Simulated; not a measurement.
# What passes: linear Nb chain; H set into the chain

The transmission of a linear Nb chain; H set into the chain, at zero bias (PBE). The grey steps count the channels that the perfect lead has open at each energy, the most that could pass. Both spins are treated alike.

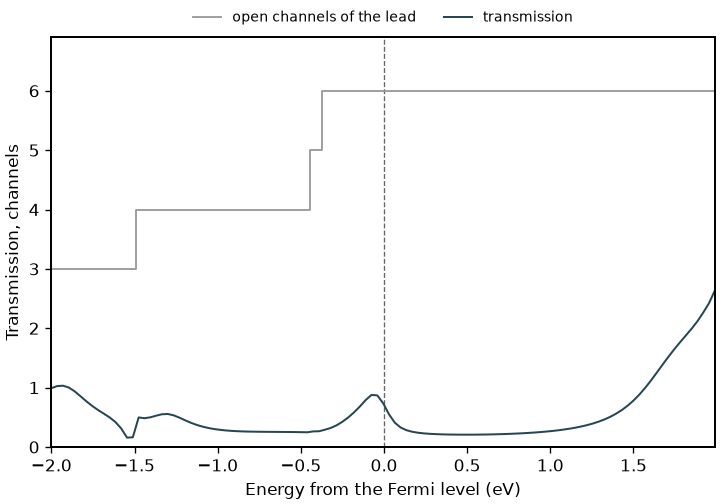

At the Fermi level the lead offers six channels for each spin, of which 0.737 gets through. That makes a conductance of 0.737 G₀ (G₀ = 2e²/h) at low temperature; averaged over the energies that count at 300 K it is 0.680 G₀. Within this window the smallest share passes near 0.5 eV: 0.21 of six channels. The leads are straight, evenly spaced chains, which a free chain of such atoms needn't be.

Unless a measurement is named, the values are calculated.

Measured cost: 40 s on 4 threads of Intel Xeon Platinum 8375C at 2.90GHz (Ice Lake), shared host (SCF, transmission and DOS, PBE, Nb12H, 13 atoms, k-mesh 1×1×5, cutoff 420 eV).
